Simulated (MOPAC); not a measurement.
**SnH3F: frequency calculation**

SnH3F, SMILES [F][SnH3], computed with PM3, closed shell (MOPAC 23.2.5).

The geometry was optimised with PM3.

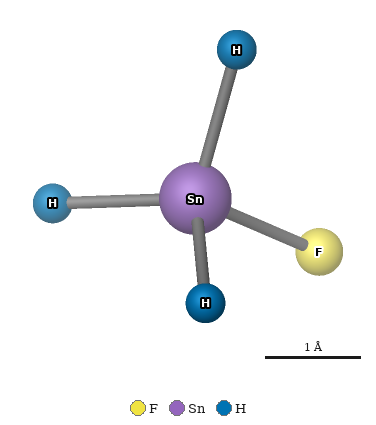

The input geometry (ball-and-stick view, seen at a tilt). Sticks mark near contacts.

## The input (mol.mop)
```
THERMO(200,600,200) FORCE SINGLET PM3 AUX(PRECISION=6) THREADS=1
FH3Sn charge 0
[F][SnH3]
F -1.302998 1 0.719322 1 1.011316 1
Sn 0.098759 1 -0.064095 1 -0.064978 1
H -0.481355 1 -0.090126 1 -1.652613 1
H 0.359462 1 -1.615802 1 0.553215 1
H 1.448559 1 0.938008 1 0.113481 1
```

Machine: 1 thread of Arm Neoverse N1, 54 GiB of memory available, shared host.

Run as:
```bash
mopac mol.mop
```

## Output
```
MOPAC v23.2.5
PM3 CALCULATION RESULTS

 *  PM3        - The PM3 Hamiltonian to be used
 *  SINGLET    - SPIN STATE DEFINED AS A SINGLET
 *  FORCE      - FORCE CALCULATION SPECIFIED
 *  THREADS=1  - MULTI-THREADING NOT USED
 *  AUX        - OUTPUT AUXILIARY INFORMATION
 *  THERMO     - THERMODYNAMIC QUANTITIES TO BE CALCULATED
THERMO(200,600,200) FORCE SINGLET PM3 AUX(PRECISION=6) THREADS=1
 FH3Sn charge 0
 [F][SnH3]
   ATOM   CHEMICAL          X               Y               Z
  NUMBER   SYMBOL      (ANGSTROMS)     (ANGSTROMS)     (ANGSTROMS)

     1       F         -1.30299800  *   0.71932200  *   1.01131600  *
     2      Sn          0.09875900  *  -0.06409500  *  -0.06497800  *
     3       H         -0.48135500  *  -0.09012600  *  -1.65261300  *
     4       H          0.35946200  *  -1.61580200  *   0.55321500  *
     5       H          1.44855900  *   0.93800800  *   0.11348100  *

          CARTESIAN COORDINATES

    NO.       ATOM           X           Y           Z

     1         F         -1.3030      0.7193      1.0113
     2        Sn          0.0988     -0.0641     -0.0650
     3         H         -0.4814     -0.0901     -1.6526
     4         H          0.3595     -1.6158      0.5532
     5         H          1.4486      0.9380      0.1135

           Empirical Formula: H3 F Sn  =     5 atoms

      MOLECULAR POINT GROUP   :   C3v

 SINGLET STATE CALCULATION

      RHF CALCULATION, NO. OF DOUBLY OCCUPIED LEVELS = 7

          HEAT OF FORMATION =     -22.355665 KCALS/MOLE

          CARTESIAN COORDINATE DERIVATIVES

   NUMBER  ATOM         X            Y            Z

     1       F      0.016487    -0.006537     0.006915
     2      Sn     -0.025069     0.024507    -0.016230
     3       H      0.004556    -0.010840    -0.000667
     4       H      0.005202    -0.000299    -0.006295
     5       H     -0.001176    -0.006831     0.016277

 DIPOLE           X         Y         Z       TOTAL
 POINT-CHG.     2.564    -0.000    -0.000     2.564
 HYBRID        -0.215     0.000    -0.000     0.215
 SUM            2.349     0.000    -0.000     2.349

          GRADIENT NORM =   0.04872

          MOLECULAR WEIGHT =  140.71

          ROTATIONAL CONSTANTS IN CM(-1)

          A =    2.11692861   B =    0.25234092   C =    0.25233845

           PRINCIPAL MOMENTS OF INERTIA IN UNITS OF 10**(-40)*GRAM-CM**2

          A =       13.2233   B =      110.9323   C =      110.9334

          ORIENTATION OF MOLECULE IN FORCE CALCULATION

    NO.       ATOM         X         Y         Z

     1          F      -1.6823    0.0000   -0.0000
     2         Sn       0.2508    0.0000   -0.0000
     3          H       0.7247    1.6227   -0.0000
     4          H       0.7245   -0.8114   -1.4054
     5          H       0.7241   -0.8114    1.4056

    FIRST DERIVATIVES WILL BE USED IN THE CALCULATION OF SECOND DERIVATIVES

          ESTIMATED TIME TO COMPLETE CALCULATION =        0.12 SECONDS

    FOR POINT-GROUP C3v  THERE ARE   6 UNIQUE SYMMETRY FUNCTIONS.

 STEP:   1 TIME =     0.00 SECS, INTEGRAL =      0.00 TIME LEFT: 172800.00
 STEP:   2 TIME =     0.00 SECS, INTEGRAL =      0.00 TIME LEFT: 172800.00
 STEP:   3 TIME =     0.00 SECS, INTEGRAL =      0.01 TIME LEFT: 172799.99
 STEP:   4 TIME =     0.00 SECS, INTEGRAL =      0.01 TIME LEFT: 172799.99
 STEP:   5 TIME =     0.00 SECS, INTEGRAL =      0.02 TIME LEFT: 172799.98
 STEP:   6 TIME =     0.00 SECS, INTEGRAL =      0.02 TIME LEFT: 172799.98
 STEP:   7 TIME =     0.00 SECS, INTEGRAL =      0.02 TIME LEFT: 172799.98
 STEP:   8 TIME =     0.00 SECS, INTEGRAL =      0.02 TIME LEFT: 172799.98
 STEP:   9 TIME =     0.00 SECS, INTEGRAL =      0.02 TIME LEFT: 172799.98
 STEP:  10                       INTEGRAL =      0.02 TIME LEFT: 172799.98
 STEP:  11                       INTEGRAL =      0.02 TIME LEFT: 172799.98
 STEP:  12                       INTEGRAL =      0.02 TIME LEFT: 172799.98
 STEP:  13                       INTEGRAL =      0.02 TIME LEFT: 172799.98
 STEP:  14                       INTEGRAL =      0.02 TIME LEFT: 172799.98
 STEP:  15                       INTEGRAL =      0.02 TIME LEFT: 172799.98

(To convert to Hartree/Bohr^2, multiply by (10^(-21) x N x a0^2)/(4.184 x 627.51) =  0.0642)

           FORCE MATRIX IN MILLIDYNES/ANGSTROM

                  F  1      Sn  2       H  3       H  4       H  5
 ------------------------------------------------------------------
     F    1   5.360128
    Sn    2   5.114522   8.864359
     H    3   0.161058   2.859367   2.941095
     H    4   0.161368   2.858935   0.105547   2.941095
     H    5   0.161246   2.858731   0.105615   0.105547   2.941095

          HEAT OF FORMATION =     -22.355665 KCALS/MOLE

          ZERO POINT ENERGY      14.923 KCAL/MOL

           NORMAL COORDINATE ANALYSIS (Total motion = 1 Angstrom)

   Root No.       1         2         3         4         5         6         7         8

                 1 E       1 E       1 A1      2 E       2 E       2 A1      3 A1      3 E

                 502.5     502.5     651.0     672.4     672.4     747.5    2209.8    2240.6

           1    0.0000   -0.0000    0.0258   -0.0000    0.0000    0.3043   -0.0002   -0.0000
           2   -0.0312    0.0088    0.0000    0.0031   -0.0071    0.0000    0.0000    0.0002
           3   -0.0088   -0.0312   -0.0000   -0.0071   -0.0031    0.0000   -0.0000   -0.0005
           4   -0.0000    0.0000   -0.0120   -0.0000    0.0000   -0.0433   -0.0023   -0.0000
           5    0.0091   -0.0026   -0.0000    0.0013   -0.0030    0.0000   -0.0000    0.0023
           6    0.0026    0.0091    0.0000   -0.0030   -0.0013   -0.0000    0.0000   -0.0055
           7    0.3729   -0.1049    0.3073   -0.0877    0.2008   -0.2117    0.0923   -0.0560
           8   -0.1081    0.0304   -0.0921    0.0251   -0.0574    0.0498    0.3194   -0.1851
           9   -0.0603   -0.2141   -0.0000    0.3834    0.1660   -0.0000   -0.0000   -0.0074
          10   -0.2773   -0.2704    0.3073   -0.1309   -0.1760   -0.2117    0.0923   -0.0879
          11   -0.1747    0.0987    0.0460   -0.3097    0.1892   -0.0249   -0.1597    0.1507
          12    0.0081   -0.1474    0.0797    0.1357   -0.1674   -0.0431   -0.2766    0.2482
          13   -0.0956    0.3752    0.3073    0.2186   -0.0248   -0.2117    0.0923    0.1439
          14   -0.2005    0.0069    0.0460    0.0722    0.3546   -0.0249   -0.1597   -0.2385
          15   -0.0838   -0.1216   -0.0797   -0.0304    0.2129    0.0431    0.2767    0.4112

   Root No.       9

                 3 E

                2240.6

           1    0.0000
           2   -0.0005
           3   -0.0002
           4    0.0000
           5   -0.0059
           6   -0.0025
           7    0.1438
           8    0.4750
           9   -0.0034
          10   -0.1240
          11    0.2004
          12    0.3574
          13   -0.0197
          14    0.0252
          15   -0.0608

           MASS-WEIGHTED COORDINATE ANALYSIS (NORMAL COORDINATES)

   Root No.       1         2         3         4         5         6         7         8

                 1 E       1 E       1 A1      2 E       2 E       2 A1      3 A1      3 E

                 502.5     502.5     651.0     672.4     672.4     747.5    2209.8    2240.6

           1    0.0000   -0.0000    0.1925   -0.0000    0.0000    0.9099   -0.0013   -0.0000
           2   -0.2294    0.0644    0.0000    0.0230   -0.0528    0.0000    0.0000    0.0014
           3   -0.0644   -0.2294   -0.0000   -0.0528   -0.0230    0.0000   -0.0000   -0.0033
           4   -0.0000    0.0000   -0.2231   -0.0000    0.0000   -0.3237   -0.0437   -0.0000
           5    0.1672   -0.0470   -0.0000    0.0242   -0.0557    0.0000   -0.0000    0.0402
           6    0.0470    0.1672    0.0000   -0.0557   -0.0242   -0.0000    0.0000   -0.0961
           7    0.6317   -0.1775    0.5285   -0.1497    0.3444   -0.1458    0.1601   -0.0909
           8   -0.1831    0.0514   -0.1584    0.0428   -0.0984    0.0343    0.5541   -0.3001
           9   -0.1019   -0.3628   -0.0000    0.6546    0.2845   -0.0000   -0.0000   -0.0120
          10   -0.4695   -0.4583    0.5285   -0.2234   -0.3019   -0.1458    0.1601   -0.1425
          11   -0.2960    0.1671    0.0792   -0.5287    0.3246   -0.0171   -0.2771    0.2443
          12    0.0138   -0.2499    0.1371    0.2316   -0.2871   -0.0297   -0.4799    0.4025
          13   -0.1622    0.6358    0.5285    0.3732   -0.0426   -0.1458    0.1601    0.2334
          14   -0.3397    0.0115    0.0792    0.1234    0.6080   -0.0171   -0.2771   -0.3868
          15   -0.1418   -0.2061   -0.1372   -0.0519    0.3651    0.0297    0.4799    0.6668

   Root No.       9

                 3 E

                2240.6

           1    0.0000
           2   -0.0033
           3   -0.0014
           4    0.0000
           5   -0.0961
           6   -0.0402
           7    0.2170
           8    0.7168
           9   -0.0051
          10   -0.1872
          11    0.3024
          12    0.5394
          13   -0.0298
          14    0.0380
          15   -0.0917

          DESCRIPTION OF VIBRATIONS

 VIBRATION          2    1E          ATOM PAIR     ENERGY CONTRIBUTION    RADIAL
 FREQUENCY           502.48         Sn2 -- H 5         +49.4% ( 77.5%)      4.7%
 TRANSITION DIPOLE   0.4987         Sn2 -- H 4         +32.5% ( 62.9%)      3.1%
 TRAVEL (Ang.)       0.5237         Sn2 -- H 3         +17.0% ( 45.4%)      0.6%
 REDUCED MASS        0.4893         F 1 -- Sn2          +1.1% ( 11.6%)      0.0%
 EFFECTIVE MASS      2.8559
 FORCE CONSTANT      0.0728

 VIBRATION          3    1A1         ATOM PAIR     ENERGY CONTRIBUTION    RADIAL
 FREQUENCY           650.98         Sn2 -- H 4         +29.9% ( 51.0%)      0.6%
 TRANSITION DIPOLE   0.7246         Sn2 -- H 3         +29.9% ( 51.0%)      0.6%
 TRAVEL (Ang.)       0.4153         Sn2 -- H 5         +29.9% ( 51.0%)      0.6%
 REDUCED MASS        0.6005         F 1 -- Sn2         +10.3% ( 29.9%)    100.0%
 EFFECTIVE MASS      4.9688
 FORCE CONSTANT      0.1499

 VIBRATION          5    2E          ATOM PAIR     ENERGY CONTRIBUTION    RADIAL
 FREQUENCY           672.37         Sn2 -- H 5         +48.6% ( 55.2%)      0.0%
 TRANSITION DIPOLE   0.2839         Sn2 -- H 4         +28.7% ( 42.4%)      0.8%
 TRAVEL (Ang.)       0.5129         Sn2 -- H 3         +22.6% ( 37.6%)      1.4%
 REDUCED MASS        0.3812
 EFFECTIVE MASS      1.1520
 FORCE CONSTANT      0.1015

 VIBRATION          6    2A1         ATOM PAIR     ENERGY CONTRIBUTION    RADIAL
 FREQUENCY           747.52         F 1 -- Sn2         +92.4% ( 95.8%)    100.0%
 TRANSITION DIPOLE   0.9359         Sn2 -- H 3          +2.5% ( 15.8%)     20.9%
 TRAVEL (Ang.)       0.0793         Sn2 -- H 4          +2.5% ( 15.8%)     20.9%
 REDUCED MASS       14.3272         Sn2 -- H 5          +2.5% ( 15.8%)     20.8%
 EFFECTIVE MASS     24.6605
 FORCE CONSTANT      4.7169

 VIBRATION          7    3A1         ATOM PAIR     ENERGY CONTRIBUTION    RADIAL
 FREQUENCY          2209.75         Sn2 -- H 5         +33.3% ( 58.1%)     99.5%
 TRANSITION DIPOLE   0.1277         Sn2 -- H 3         +33.3% ( 58.1%)     99.5%
 TRAVEL (Ang.)       0.3018         Sn2 -- H 4         +33.3% ( 58.1%)     99.5%
 REDUCED MASS        0.3351
 EFFECTIVE MASS      1.0492
 FORCE CONSTANT      0.9641

 VIBRATION          9    3E          ATOM PAIR     ENERGY CONTRIBUTION    RADIAL
 FREQUENCY          2240.58         Sn2 -- H 3         +56.7% ( 75.1%)     99.8%
 TRANSITION DIPOLE   0.2107         Sn2 -- H 4         +42.2% ( 64.8%)     99.4%
 TRAVEL (Ang.)       0.2437         Sn2 -- H 5          +1.1% ( 10.4%)     62.0%
 REDUCED MASS        0.5069
 EFFECTIVE MASS      1.2371
 FORCE CONSTANT      1.4993

      SYMMETRY NUMBER FOR POINT-GROUP C3v =  3

          SYSTEM IS A GROUND STATE

 [F][SnH3]
 FH3Sn charge 0

          MOLECULE IS NOT LINEAR

          THERE ARE  9 GENUINE VIBRATIONS IN THIS SYSTEM
          THIS THERMODYNAMICS CALCULATION IS LIMITED TO
          MOLECULES WHICH HAVE NO INTERNAL ROTATIONS

                    CALCULATED THERMODYNAMIC PROPERTIES
                                          *
   TEMP. (K)   PARTITION FUNCTION   H.O.F.    ENTHALPY  HEAT CAPACITY ENTROPY
                                   KCAL/MOL   CAL/MOLE    CAL/K/MOL  CAL/K/MOL

 298.00  VIB.     0.1399D+01                   578.1078     5.9329     2.6079
         ROT.     0.4797D+04                   888.2803     2.9808    19.8238
         INT.     0.6713D+04                  1466.3881     8.9137    22.4316
         TRA.     0.1614D+28                  1480.4672     4.9680    40.7339
         TOT.                      -22.356    2946.8553    13.8817    63.1655

 200.00  VIB.     0.1088D+01                   137.5346     2.9047     0.8555
         ROT.     0.2637D+04                   596.1613     2.9808    18.6351
         INT.     0.2870D+04                   733.6959     5.8855    19.4905
         TRA.     0.8872D+27                   993.6021     4.9680    38.7527
         TOT.                      -23.575    1727.2980    10.8535    58.2433

 400.00  VIB.     0.2049D+01                  1300.0823     8.0764     4.6760
         ROT.     0.7460D+04                  1192.3226     2.9808    20.7012
         INT.     0.1529D+05                  2492.4048    11.0572    25.3772
         TRA.     0.2510D+28                  1987.2043     4.9680    42.1963
         TOT.                      -20.823    4479.6091    16.0252    67.5735

 600.00  VIB.     0.4901D+01                  3200.5529    10.7196     8.4929
         ROT.     0.1370D+05                  1788.4838     2.9808    21.9098
         INT.     0.6717D+05                  4989.0368    13.7004    30.4027
         TRA.     0.4610D+28                  2980.8064     4.9680    44.2107
         TOT.                      -17.333    7969.8432    18.6685    74.6134

   *: NOTE: HEATS OF FORMATION ARE RELATIVE TO THE
            ELEMENTS IN THEIR STANDARD STATE AT 298K
              (=  Standard Enthalpy of Formation).

            Hvib:  Zero-point energy is not included.
                   frequencies of less than zero cm-1 are not included.
            Hrot = (3/2)RT
            Htra = (3/2)RT + pV = (5/2)RT

            Heat capacity is Cp, not Cv

           FORCE CONSTANT IN CARTESIAN COORDINATES (Millidynes/A)

    ATOM   CHEMICAL       X               Y               Z
   NUMBER   SYMBOL  FORCE CONSTANT  FORCE CONSTANT  FORCE CONSTANT

      1       F        5.354285        0.179543        0.179543
      2      Sn        6.224036        4.463113        4.463113
      3       H        0.419004        2.705988        0.158551
      4       H        0.419015        0.795523        2.069004
      5       H        0.419041        0.795272        2.069229

 *                    *
 * JOB ENDED NORMALLY *
 *                    *

 TOTAL JOB TIME:             0.04 SECONDS

 == MOPAC DONE ==
```

## Summary

```tsv
quantity	value
outcome	converged
heat of formation	−22.36 kcal/mol
basis functions	11
zero-point energy	0.023782 hartree
wavenumbers, lowest and highest	502 and 2241 cm⁻¹
peak memory	0.086 GiB
```

MOPAC's energies along a path are heats of formation.
